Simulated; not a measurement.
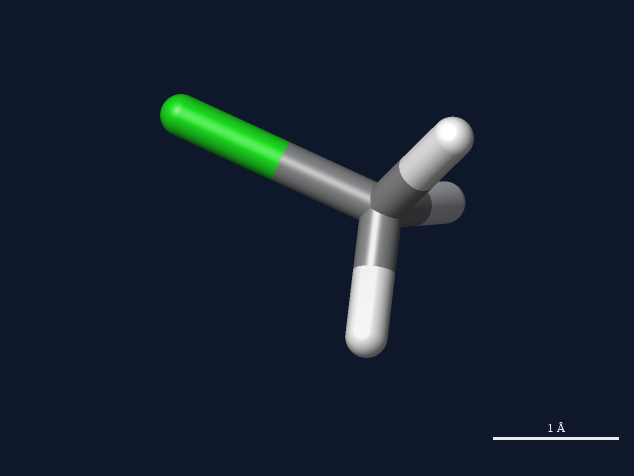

Every bond is drawn as one stick, whatever its order. Colours: carbon grey, chlorine green, hydrogen white.

The geometry was computed by an optimisation with PBE0-D4/def2-TZVP. No frequency run is at hand to confirm it as a minimum.

What is the molecular formula?

Answer. CH3Cl, 5 atoms: 1 carbon, 3 hydrogen and 1 chlorine.

What is the point group of this geometry?

Answer. C3v.

The PBE0-D4/def2-TZVP relaxation behind this (5 atoms in its input) needed 0.95 s on 4 threads of AMD EPYC 9R45. The host was shared, so the time is rough. The program was a development build.
